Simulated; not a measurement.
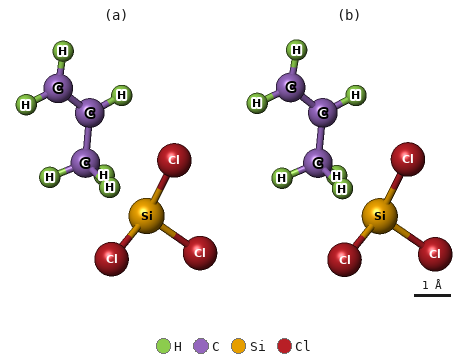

The structure of C3H6Cl3Si (multiplicity 2) before (left) and after (right) a constrained relaxation, at one scale.

A ball-and-stick model, seen from a free direction.

The reaction that was planned forms H1–Si5 and breaks H1–C2 (atoms numbered from 1 in input order).

All numbers below come from UKS PBE0-D4/def2-SVP.

Input
```yaml
crystal:
  periodic: [false, false, false]
  atoms:
    - {symbol: H, position_ang: [-0.454800, 0.687900, 0.308400]}
    - {symbol: C, position_ang: [-1.171500, -0.475600, 0.022100]}
    - {symbol: C, position_ang: [-0.203800, -1.533700, -0.124700]}
    - {symbol: C, position_ang: [0.345300, -1.891300, -1.290000]}
    - {symbol: Si, position_ang: [0.607600, 2.152600, 0.797500]}
    - {symbol: Cl, position_ang: [2.475400, 1.384500, 0.943400]}
    - {symbol: Cl, position_ang: [0.630000, 3.712000, -0.497100]}
    - {symbol: Cl, position_ang: [0.020400, 2.820600, 2.615700]}
    - {symbol: H, position_ang: [-1.813400, -0.540100, 0.890700]}
    - {symbol: H, position_ang: [-1.698400, -0.201600, -0.883300]}
    - {symbol: H, position_ang: [0.123500, -2.021800, 0.785500]}
    - {symbol: H, position_ang: [0.060200, -1.418600, -2.214600]}
    - {symbol: H, position_ang: [1.079700, -2.674800, -1.353700]}
basis:
  gaussian: {orbitals: def2-SVP}
magnetization: {spin_polarized: true, initial_magnetization: 1}
hamiltonian: {xc: pbe0, dispersion: d4}
relax: {f_tol: 0.04, max_steps: 150, escape_saddle: false, constraints: [{distance: [0, 4]}, {distance: [0, 1]}]}
```

Launched with:
```bash
dft run in.yaml --threads 4 --pin off --events-out ev --progress --plain --max-ram 66560MiB --backend cpu
```

**Summarise the run.**

Over 3 geometry steps the energy falls by 0.084 eV. Largest force component left free by the constraints: 0.76 eV/Å at the start, 0.034 eV/Å at the end. H12 moves most after the best rigid fit: 0.082 Å. Largest moves by element: H 0.082 Å, Cl 0.072 Å, C 0.033 Å, Si 0.026 Å. Among the contacts that change: Si5–Cl8 2.024 → 2.066 Å, Si5–Cl6 2.025 → 2.064 Å, Si5–Cl7 2.027 → 2.065 Å, C4–H13 1.076 → 1.094 Å.

Run time: a run of the PBE0-D4/def2-SVP calculation behind this (13 atoms in its input) took 71 s (wall time) on 4 threads of AMD EPYC 7R13. The host was shared with other jobs. The program was a development build.
